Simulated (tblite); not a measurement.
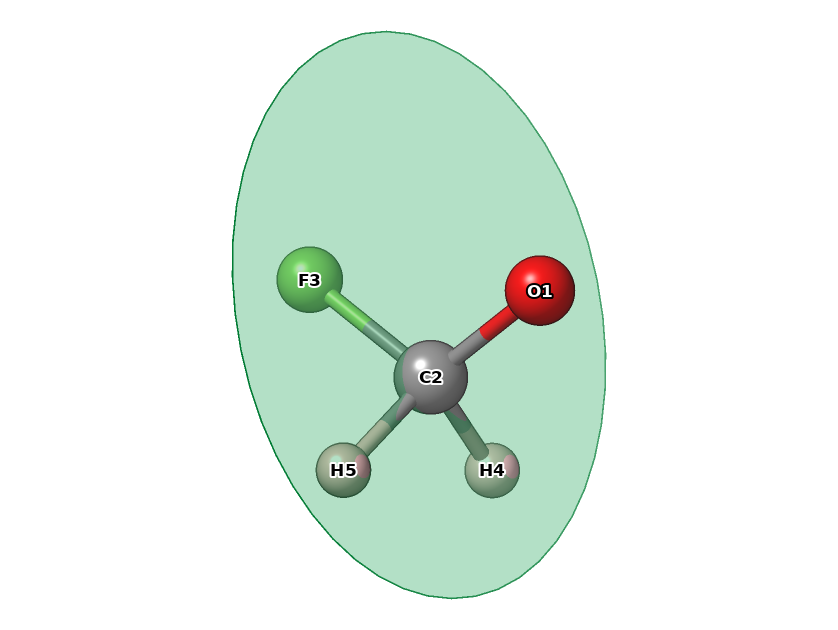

A disc through the centre of mass is drawn in. Depth is shown by fading: the farther an atom, the more it takes the colour of the background. Charge 0, doublet. The computed structure is the end point of a GFN2-xTB optimisation. A GFN2-xTB frequency run at this geometry shows a minimum.

Question: Is the plane of the disc a mirror plane of the structure?

Answer: No. The point group is Cs, with 1 mirror plane, and this plane isn't one of its mirror planes.

Time and hardware: the GFN2-xTB harmonic vibrations run behind this (5 atoms in its input) needed 0.04 s on one thread of Arm Neoverse V1, with a peak memory of 0.18 GiB. The host was shared with other jobs.
